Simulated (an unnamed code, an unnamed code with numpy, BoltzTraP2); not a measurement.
# KLuSe2 (invented, CuAu-ordered zincblende type): Seebeck coefficient, 900 K against p-type doping, fitted and tested on a withheld row

System: KLuSe2 (invented, CuAu-ordered zincblende type), 1 K, 1 Lu and 2 Se in the cell, space group P-4m2. Cell as run: a = 4.344, b = 4.344, c = 7.674 Å, angles 90.0, 90.0, 90.0°, 4 atoms. From the study “Carriers in KLuSe2 (invented, CuAu-ordered zincblende type)”.

Method: DFT PBEsol, scalar-relativistic, plane waves, PAW (unnamed code). Settings shared by all rows: cutoff 420 eV. Semilocal functionals usually give gaps that are too small, and light masses that are too light along with them. Spin–orbit coupling is left out, which can shift and split bands of the heavier elements. The structure was built on a prototype and is not known to exist; its stability against other structures was not tested.

Boltzmann transport in rigid bands with a constant relaxation time, without phonon drag. Mean of the diagonal.

Computed values, one withheld:

| p-type doping (cm⁻³) | Seebeck coefficient, 900 K (μV/K) |
| --- | --- |
| 1.000e17 | 1052.5 |
| 1.000e18 | ? |
| 3.000e18 | 759.4 |
| 1.000e19 | 655.7 |
| 3.000e19 | 561.0 |
| 1.000e20 | 457.4 |
| 3.000e20 | 363.0 |
| 1.000e21 | 259.8 |

What Seebeck coefficient, 900 K should the row at p-type doping = 1.000e18 cm⁻³ hold? Fit a suitable law to the other rows.

**Law.** For a non-degenerate semiconductor the Seebeck coefficient moves by (k/e) ln 10 = 198 μV/K for each decade of carriers, a straight line in log10 n. Only rows with |S| over 200 μV/K (a picked bound, near the onset of degeneracy) and past any maximum of |S| are used. In symbols, S = c0 + c1 log10 n, with Seebeck coefficient, 900 K in μV/K.

**Fit.** Least squares on 7 rows: the means are 19.3473 for log10 n and 586.971 for the value; the sums about the means are Sxx = 10.8383 and Sxy = -2148.35. So c1 = Sxy/Sxx = -198.217 and c0 = 586.971 − c1 × 19.3473 = 4421.94.

| p-type doping (cm⁻³) | log10 n | computed | fit | computed − fit |
| --- | --- | --- | --- | --- |
| 1.000e17 | 17 | 1052.5 | 1052.25 | 0.25 |
| 3.000e18 | 18.477 | 759.4 | 759.48 | -0.08 |
| 1.000e19 | 19 | 655.7 | 655.82 | -0.12 |
| 3.000e19 | 19.477 | 561.0 | 561.27 | -0.27 |
| 1.000e20 | 20 | 457.4 | 457.60 | -0.20 |
| 3.000e20 | 20.477 | 363.0 | 363.05 | -0.05 |
| 1.000e21 | 21 | 259.8 | 259.38 | 0.42 |

The slope is -198 μV/K a decade, 100 % of the non-degenerate 198.

**Prediction.** At p-type doping = 1.000e18 cm⁻³, log10 n = 18, so the law predicts 854.03 μV/K. The computed value is 854.1 μV/K, within one unit of its last digit of the prediction. The row lies between fitted rows, so this is an interpolation. The miss is of the size of the rounding of the printed values.

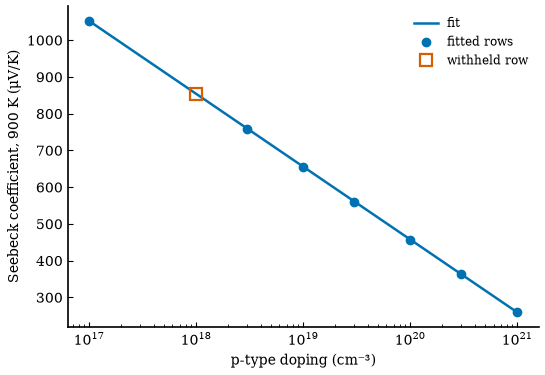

The rows, the fitted law and the withheld row.

Wall times in the study that this comes from, which may hold more runs than are used here (unnamed code, PBEsol, KLuSe2, 4 atoms, cutoff 420 eV), all on 2 threads of Intel Xeon 6975P-C (Granite Rapids), shared host:

| run | k-mesh | dense mesh | runs | wall time |
| --- | --- | --- | --- | --- |
| SCF | 4×4×4 | – | 1 | 3.2 s |
| cell relaxation | 4×4×4 | – | 1 | 34 s |
| cell relaxation | 6×6×4 | – | 2 | 15 to 22 s each |
| SCF, dense-mesh levels and bands, from a saved state | 6×6×4 | 14×14×8 | 1 | 25 s |
| SCF and states at listed k-points, from a saved state | 6×6×4 | – | 1 | 24 s |

[Hosts, paths, dates, database ids (printed as entryN), source tags and the programs' standing remarks are cut or masked in the printed files.]
